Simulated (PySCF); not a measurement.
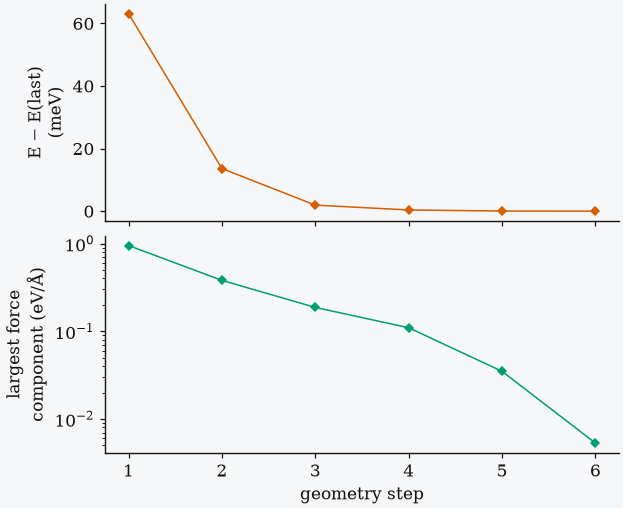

History of a geometry optimisation. The start has point group C∞v, which is kept. A held symmetry can leave a saddle point.

- system: BkSH molecule, multiplicity 5
- method: UKS-based PBE0, Bk Stuttgart RSC 1997 with ECP60, S def2-TZVP, H def2-TZVP; non-relativistic Hamiltonian with scalar-relativistic core potentials; density fitting (PySCF)

Q: How did the optimisation end?

A: The optimisation met its thresholds at geometry 6, counting the start as the first. The energy fell by about 63 meV from the first step to the last. The largest force component goes from about 0.95 eV/Å at the start to 5 × 10⁻³ eV/Å at the end.

The PySCF run behind this (3 atoms in its input) needed 34 s on 8 threads (processor not recorded).
